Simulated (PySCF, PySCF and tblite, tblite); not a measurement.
# C6H7NO: conformers and averaged spectra, part 3 of 3

PySCF and tblite. Atoms count from 0. Earlier steps stand in the parts before.

### 11 The ensemble: properties at wB97X-D/pcSseg-1 in chloroform

Job settings and geometry (Å):

```
{"job": {"study": "conf", "smiles": "OCc1ccccn1", "search": {"seed": 2760, "n_embed": 90, "ff_keep": 18, "window": 3.0, "nmax": 8, "temps": [150, 200, 250, 298.15, 400], "t_ref": 298.15, "order": 0.002, "geom": true}, "level": {"nmr": {"xc": "wB97X-D", "basis": "pcSseg-1", "solvent": "chloroform"}, "sp": {"xc": "CAM-B3LYP", "basis": "def2-TZVP", "solvent": "chloroform"}, "j": {"xc": "B3LYP", "basis": {"default": "pcSseg-1", "H": "pcJ-1"}, "nuclei": ["H", "F", "P", "Si", "B"], "top": 4}}, "kind": "conf"}, "charge": 0, "multiplicity": 1}
O      2.569654    -0.443221     1.329416
C      1.989422    -0.419160     0.074883
C      0.755092     0.453807     0.047560
C     -0.063040     0.584494    -1.079921
C     -1.168312     1.421711    -1.004090
C     -1.423884     2.102029     0.188050
C     -0.553039     1.906268     1.254326
N      0.507213     1.102843     1.181315
H      2.047292     0.196324     1.849586
H      1.705240    -1.438486    -0.255410
H      2.693481    -0.036940    -0.695698
H      0.168618     0.034052    -1.994960
H     -1.829406     1.544832    -1.865396
H     -2.282137     2.768659     0.289440
H     -0.714338     2.417200     2.209875
```

What it wrote:

```text
conformer  sym    E(xTB)   E(DFT)   G(298.15 K)  weight  dipole/D
    1     Cs      0.000    0.000    0.000   0.9377    4.768
    2     Cs      2.781    1.641    1.606   0.0623    0.977

mean shielding (ppm) by class
class atoms           150 K      200 K      250 K   298.15 K      400 K
  0 O  0            340.754     340.57    340.232    339.802    338.763
  1 C  1            121.305    121.253    121.159    121.039    120.748
  2 C  2             18.226     18.198     18.145     18.079     17.918
  3 C  3             58.103     58.126     58.167      58.22     58.346
  4 C  4             38.713     38.721     38.735     38.753     38.796
  5 C  5             55.868      55.88     55.902      55.93     55.998
  6 C  6             29.434      29.42     29.396     29.366     29.292
  7 N  7            -54.138    -54.355    -54.752    -55.258     -56.48
  8 H  8             26.428     26.469     26.545     26.642     26.875
  9 H  9,10          26.477     26.475     26.472     26.468     26.459
 10 H  11             23.95     23.945     23.937     23.927     23.902
 11 H  12            23.287     23.287     23.288     23.288     23.289
 12 H  13            23.906     23.908      23.91     23.913      23.92
 13 H  14            22.624     22.625     22.625     22.626     22.628
```

Wall time 3.9 min (1 thread of Arm Neoverse V2, shared host). This counts the runs that the step sums up.

The search (ETKDG and KDG, MMFF94s, GFN2-xTB) embedded 90 structures, kept 2 distinct ones after the force field and 2 after xTB; 2 were carried on (window 3.0 kcal/mol at the search's own energies). Energies: CAM-B3LYP/def2-TZVP in chloroform with D3(BJ).

Conformer by conformer (298 K):

```tsv
no.	group	mirror pair	ΔE xTB	ΔE DFT	ΔG	weight (%)	μ (D)	H8–O0–C1–C2 (°)	O0–C1–C2–N7 (°)	A, B, C (GHz)
1	Cs	no	0.00	0.00	0.00	93.8	4.77	-5	4	5.05, 1.60, 1.23
2	Cs	no	2.78	1.64	1.61	6.2	0.98	179	178	5.07, 1.56, 1.20
```

Energies in kcal/mol. ΔG holds xTB vibrations and rotation, symmetry numbers and mirror pairs.

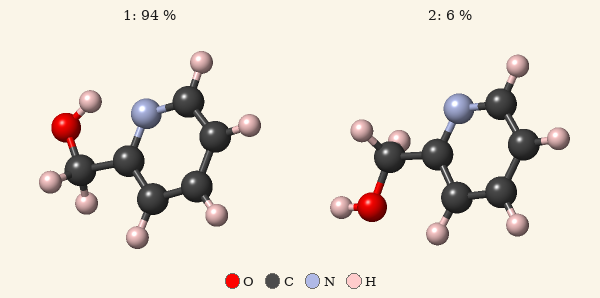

The conformers with their weights.

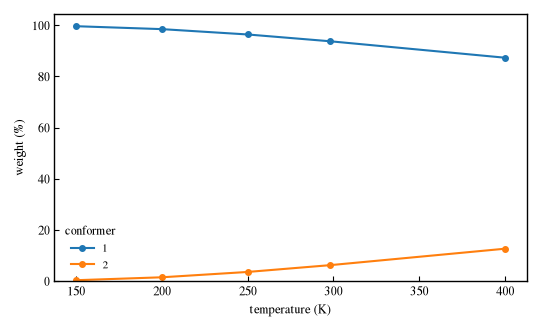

Weights against temperature.

How the weights hang on the way they are made:

```tsv
scheme	1	2	mean μ (D)
DFT free energy	94	6	4.53
DFT energy, symmetry counted	94	6	4.54
DFT energy alone	94	6	4.54
xTB energy, symmetry counted	99	1	4.73
xTB free energy	99	1	4.73
lowest conformer only	100	0	4.77
equal weights	50	50	2.87
conformers found from three starts alone	100	0	4.77
```

Shifts against references run at the same level (¹⁵N NH3 266.2, ¹⁷O H2O 339.6, ¹H TMS 31.36, ¹³C TMS 185.3 ppm of shielding), by class of atoms, at 298 K:

```tsv
atoms	environment	no. 1	no. 2	average
C2	substituted aromatic carbon next to a ring nitrogen	167.0	169.5	167.2
C6	aromatic CH next to a ring nitrogen	155.8	157.0	155.9
C4	aromatic CH	146.6	145.9	146.5
C5	aromatic CH	129.4	128.4	129.3
C3	aromatic CH	127.2	125.2	127.1
C1	sp3 CH2 bonded to O, on an aromatic ring	64.0	68.5	64.2
H14	hydrogen on an aromatic CH next to a ring nitrogen	8.74	8.71	8.73
H12	hydrogen on an aromatic CH	8.07	8.06	8.07
H13	hydrogen on an aromatic CH	7.46	7.34	7.45
H11	hydrogen on an aromatic CH	7.41	7.80	7.43
H9, H10	hydrogen on an sp3 CH2 bonded to O, on an aromatic ring	4.88	5.03	4.89
H8	hydrogen on an alcohol oxygen	4.95	1.31	4.72
O0	alcohol oxygen	-1.2	15.0	-0.2
N7	pyridine-type ring nitrogen	320.3	339.3	321.5
```

Couplings (Hz, B3LYP/pcSseg-1+pcJ-1; one pair named for each class, the eight largest averages at most for each number of bonds), from conformers that hold 100 % of the weight:

```tsv
pair	bonds	no. 1	no. 2	average
H9–H10	2	-20.1	-17.1	-19.9
H11–H12	3	8.7	8.8	8.7
H12–H13	3	8.1	8.2	8.2
H13–H14	3	5.6	5.3	5.6
H8–H9	3	4.1	1.3	3.9
H12–H14	4	1.3	1.5	1.3
H9–H11	4	-0.9	-1.5	-1.0
H11–H13	4	0.6	0.8	0.6
```

Effective distances for nuclear Overhauser effects, ⟨r⁻⁶⟩^(−1/6) as a mean over all pairs of two classes, so longer than the nearest pair where a class holds remote atoms (Å): H13···H14 2.50; H11···H12 2.51; H12···H13 2.52; H8···H9 2.63; H9···H11 2.81; H8···H14 3.60; H8···H11 4.12.

### 12 Shieldings, conformer 1: PBE0/pcSseg-1 in tetrahydrofuran

Job settings and geometry (Å):

```
{"job": {"xc": "PBE0", "basis": "pcSseg-1", "solvent": "tetrahydrofuran", "kind": "nmr", "pop": false}, "charge": 0, "multiplicity": 1}
O      2.569654    -0.443221     1.329416
C      1.989422    -0.419160     0.074883
C      0.755092     0.453807     0.047560
C     -0.063040     0.584494    -1.079921
C     -1.168312     1.421711    -1.004090
C     -1.423884     2.102029     0.188050
C     -0.553039     1.906268     1.254326
N      0.507213     1.102843     1.181315
H      2.047292     0.196324     1.849586
H      1.705240    -1.438486    -0.255410
H      2.693481    -0.036940    -0.695698
H      0.168618     0.034052    -1.994960
H     -1.829406     1.544832    -1.865396
H     -2.282137     2.768659     0.289440
H     -0.714338     2.417200     2.209875
```

What it wrote:

```text
coarse grid: 13008 points
cycle   1  E = -362.2373058167  dE =  1.367e+00  |g| = 6.244e-01  |ddm| = 3.662e+00
cycle   2  E = -362.1859569019  dE =  5.135e-02  |g| = 8.372e-01  |ddm| = 1.099e+00
cycle   3  E = -362.3101774781  dE = -1.242e-01  |g| = 6.630e-02  |ddm| = 6.642e-01
cycle   4  E = -362.3109500698  dE = -7.726e-04  |g| = 3.318e-02  |ddm| = 8.358e-02
cycle   5  E = -362.3112083722  dE = -2.583e-04  |g| = 1.130e-02  |ddm| = 3.741e-02
cycle   6  E = -362.3112381999  dE = -2.983e-05  |g| = 3.122e-03  |ddm| = 1.128e-02
cycle   7  E = -362.3112404688  dE = -2.269e-06  |g| = 6.122e-04  |ddm| = 2.789e-03
final grid: 127056 points
cycle   8  E = -362.3666144807  dE = -3.549e-05  |g| = 8.052e-03  |ddm| = 3.720e-02
cycle   9  E = -362.3666094764  dE =  5.004e-06  |g| = 9.842e-03  |ddm| = 1.419e-02
cycle  10  E = -362.3666285355  dE = -1.906e-05  |g| = 1.141e-03  |ddm| = 7.456e-03
cycle  11  E = -362.3666287904  dE = -2.549e-07  |g| = 1.779e-04  |ddm| = 9.058e-04
cycle  12  E = -362.3666287940  dE = -3.576e-09  |g| = 1.255e-04  |ddm| = 2.529e-04
cycle  13  E = -362.3666287979  dE = -3.917e-09  |g| = 2.295e-05  |ddm| = 1.259e-04
cycle  14  E = -362.3666287981  dE = -1.195e-10  |g| = 6.161e-06  |ddm| = 2.374e-05
converged SCF energy = -362.3666287981

GIAO shielding tensors (ppm)
atom      isotropic    diamagn.    paramagn.     s11        s22        s33       span
  0 O      339.166     388.797     -49.631    301.712    322.789    392.998     91.286
  1 C      120.642     243.958    -123.316     95.257    110.220    156.448     61.192
  2 C       19.827     258.761    -238.934    -78.271    -10.170    147.921    226.193
  3 C       58.298     255.121    -196.823    -47.712     48.475    174.131    221.843
  4 C       40.358     252.637    -212.279    -74.524     14.886    180.713    255.236
  5 C       56.219     257.599    -201.380    -55.386     48.174    175.867    231.253
  6 C       30.875     248.947    -218.072    -77.470     23.243    146.853    224.323
  7 N      -51.145     333.691    -384.836   -303.134   -154.561    304.260    607.394
  8 H       26.400      33.016      -6.616     12.992     24.663     41.544     28.552
  9 H       26.287      29.014      -2.726     21.000     26.416     31.445     10.445
 10 H       26.281      27.460      -1.179     20.978     26.454     31.412     10.434
 11 H       23.803      32.356      -8.553     20.284     23.129     27.996      7.713
 12 H       23.178      29.964      -6.786     19.962     23.443     26.130      6.168
 13 H       23.758      29.367      -5.609     20.987     23.812     26.474      5.488
 14 H       22.509      28.553      -6.044     18.219     23.206     26.101      7.883
```

Run time: 22 s. Hardware: 1 thread of Arm Neoverse V2, shared host; peak memory 1.1 GiB.

In short: HOMO -7.28 eV, LUMO -0.92 eV; dipole 4.85 D.

### 13 Shieldings, conformer 2: PBE0/pcSseg-1 in tetrahydrofuran

Job settings and geometry (Å):

```
{"job": {"xc": "PBE0", "basis": "pcSseg-1", "solvent": "tetrahydrofuran", "kind": "nmr", "pop": false}, "charge": 0, "multiplicity": 1}
O      2.762737     0.732692    -0.317809
C      1.895975    -0.363315    -0.366720
C      0.515629     0.079071    -0.765941
C      0.213624     1.425783    -0.978836
C     -1.087191     1.760375    -1.345161
C     -2.030800     0.746267    -1.484557
C     -1.622378    -0.566427    -1.246464
N     -0.384488    -0.896279    -0.896272
H      3.631575     0.422314    -0.049573
H      1.808967    -0.879721     0.610098
H      2.220374    -1.131679    -1.096549
H      0.995889     2.174734    -0.855184
H     -1.361281     2.803955    -1.520430
H     -3.061955     0.961810    -1.771762
H     -2.336651    -1.392325    -1.346737
```

What it wrote:

```text
coarse grid: 13008 points
cycle   1  E = -362.2343521332  dE =  1.339e+00  |g| = 6.139e-01  |ddm| = 3.679e+00
cycle   2  E = -362.1893531250  dE =  4.500e-02  |g| = 8.099e-01  |ddm| = 1.305e+00
cycle   3  E = -362.3064713069  dE = -1.171e-01  |g| = 6.138e-02  |ddm| = 7.755e-01
cycle   4  E = -362.3071633874  dE = -6.921e-04  |g| = 2.311e-02  |ddm| = 6.733e-02
cycle   5  E = -362.3072888093  dE = -1.254e-04  |g| = 6.513e-03  |ddm| = 2.771e-02
cycle   6  E = -362.3072966654  dE = -7.856e-06  |g| = 3.187e-03  |ddm| = 7.604e-03
cycle   7  E = -362.3072992772  dE = -2.612e-06  |g| = 3.209e-04  |ddm| = 2.785e-03
final grid: 127056 points
cycle   8  E = -362.3631660499  dE = -3.309e-05  |g| = 8.447e-03  |ddm| = 3.731e-02
cycle   9  E = -362.3631606264  dE =  5.423e-06  |g| = 1.034e-02  |ddm| = 1.603e-02
cycle  10  E = -362.3631813541  dE = -2.073e-05  |g| = 1.228e-03  |ddm| = 8.566e-03
cycle  11  E = -362.3631816680  dE = -3.138e-07  |g| = 2.046e-04  |ddm| = 1.172e-03
cycle  12  E = -362.3631816733  dE = -5.276e-09  |g| = 1.354e-04  |ddm| = 2.663e-04
cycle  13  E = -362.3631816775  dE = -4.233e-09  |g| = 2.123e-05  |ddm| = 1.345e-04
cycle  14  E = -362.3631816776  dE = -9.697e-11  |g| = 3.180e-06  |ddm| = 1.911e-05
converged SCF energy = -362.3631816776

GIAO shielding tensors (ppm)
atom      isotropic    diamagn.    paramagn.     s11        s22        s33       span
  0 O      323.300     385.586     -62.286    285.271    292.075    392.555    107.284
  1 C      116.300     242.843    -126.543     96.440     98.811    153.648     57.208
  2 C       17.001     255.042    -238.041    -85.188     -3.934    140.127    225.315
  3 C       60.883     253.144    -192.261    -51.122     46.459    187.310    238.433
  4 C       40.809     251.767    -210.957    -75.074     16.772    180.731    255.805
  5 C       57.432     257.551    -200.119    -54.297     50.503    176.091    230.389
  6 C       29.564     250.144    -220.580    -80.593     23.781    145.505    226.098
  7 N      -70.941     332.467    -403.407   -353.662   -152.032    292.872    646.534
  8 H       29.826      28.090       1.736     19.204     26.184     44.091     24.887
  9 H       26.148      29.615      -3.467     21.042     26.492     30.910      9.868
 10 H       26.158      28.040      -1.882     20.902     26.487     31.085     10.183
 11 H       23.472      31.582      -8.111     19.234     21.581     29.601     10.367
 12 H       23.179      29.035      -5.856     19.913     23.253     26.370      6.457
 13 H       23.882      29.300      -5.418     21.169     23.814     26.662      5.493
 14 H       22.529      29.345      -6.815     18.438     23.092     26.058      7.621
```

Run time: 20 s. Hardware: 1 thread of Arm Neoverse V2, shared host; peak memory 1 GiB.

This run: HOMO -7.31 eV, LUMO -0.80 eV; dipole 0.92 D.

### 14 Boltzmann average: properties at PBE0/pcSseg-1 in tetrahydrofuran

Job settings and geometry (Å):

```
{"job": {"study": "conf", "smiles": "OCc1ccccn1", "search": {"seed": 2760, "n_embed": 90, "ff_keep": 18, "window": 3.0, "nmax": 8, "temps": [150, 200, 250, 298.15, 400], "t_ref": 298.15, "order": 0.002, "geom": true}, "level": {"nmr": {"xc": "PBE0", "basis": "pcSseg-1", "solvent": "tetrahydrofuran"}, "change": "PBE0/pcSseg-1; solvent tetrahydrofuran", "top": 4}, "kind": "conf"}, "charge": 0, "multiplicity": 1}
O      2.569654    -0.443221     1.329416
C      1.989422    -0.419160     0.074883
C      0.755092     0.453807     0.047560
C     -0.063040     0.584494    -1.079921
C     -1.168312     1.421711    -1.004090
C     -1.423884     2.102029     0.188050
C     -0.553039     1.906268     1.254326
N      0.507213     1.102843     1.181315
H      2.047292     0.196324     1.849586
H      1.705240    -1.438486    -0.255410
H      2.693481    -0.036940    -0.695698
H      0.168618     0.034052    -1.994960
H     -1.829406     1.544832    -1.865396
H     -2.282137     2.768659     0.289440
H     -0.714338     2.417200     2.209875
```

What it wrote:

```text
conformer  sym    E(xTB)   E(DFT)   G(298.15 K)  weight  dipole/D
    1     Cs      0.000    0.000    0.000   0.9793    4.855
    2     Cs      2.781    2.319    2.284   0.0207    0.922

mean shielding (ppm) by class
class atoms           150 K      200 K      250 K   298.15 K      400 K
  0 O  0             339.16    339.123    339.017    338.837    338.243
  1 C  1             120.64     120.63    120.601    120.552    120.389
  2 C  2             19.826     19.819       19.8     19.768     19.662
  3 C  3             58.299     58.305     58.322     58.352     58.449
  4 C  4             40.358     40.359     40.362     40.368     40.384
  5 C  5             56.219     56.222      56.23     56.244     56.289
  6 C  6             30.875     30.872     30.863     30.848     30.799
  7 N  7            -51.152    -51.199    -51.331    -51.556    -52.297
  8 H  8             26.401     26.409     26.432     26.471     26.599
  9 H  9,10          26.284     26.284     26.283     26.281     26.276
 10 H  11            23.803     23.802       23.8     23.796     23.784
 11 H  12            23.178     23.178     23.178     23.178     23.178
 12 H  13            23.758     23.758     23.759      23.76     23.765
 13 H  14            22.509     22.509     22.509     22.509      22.51
```

It took 42 s on 1 thread of Arm Neoverse V2, shared host. This counts the runs that the step sums up.

Against the first level, at 298 K (shifts, ppm; largest changes first):

```tsv
atoms	wB97X-D/pcSseg-1 in chloroform	PBE0/pcSseg-1 in tetrahydrofuran	change
O0	-0.2	3.0	+3.1
N7	321.5	319.6	-1.8
C2	167.2	165.5	-1.7
C4	146.5	144.9	-1.6
C6	155.9	154.4	-1.5
C1	64.2	64.7	+0.5
C5	129.3	129.0	-0.3
C3	127.1	126.9	-0.1
H9, H10	4.89	4.96	+0.07
H8	4.72	4.77	+0.05
```

Weights: from CAM-B3LYP/def2-TZVP in chloroform energies 1: 94 %, 2: 6 %; from PBE0/pcSseg-1 in tetrahydrofuran energies 1: 98 %, 2: 2 % (with a dispersion term where the level has one and the same thermal terms, so they don't follow from the SCF energies alone). Times: 3.9 min and 42 s.

### 15 Summary of results

What follows sums up all 3 parts.

| quantity | value |
| --- | --- |
| conformers | 2; the first in weight is no. 1 (Cs), 94 % at 298 K |
| root-mean-square dipole | 4.62 D |
| averaged ¹³C shifts (wB97X-D/pcSseg-1 in chloroform) | 167.2, 155.9, 146.5, 129.3, 127.1, 64.2 ppm |
| averaged ¹H shifts (wB97X-D/pcSseg-1 in chloroform) | 8.73, 8.07, 7.45, 7.43, 4.89, 4.72 ppm |

**Reading.** Conformer 1 leads with 94 % at 298 K, and its share goes from 100 % at 150 K to 87 % at 400 K. Among conformers over 5 %, H8 differs by 3.63 ppm, while the average moves by 0.45 ppm from 150 to 400 K. Among vicinal couplings, H8–H9 differs most between the conformers listed (4.1 for no. 1, 1.3 for no. 2; average 3.9 Hz). Protons on O, N, S or Se exchange and bind to solvent, so their values hold for the lone molecule only. Between wB97X-D/pcSseg-1 in chloroform and PBE0/pcSseg-1 in tetrahydrofuran, O0 changes most, by 3.1 ppm; the energies behind both averages, dispersion terms included where typed, rank the same conformer first.
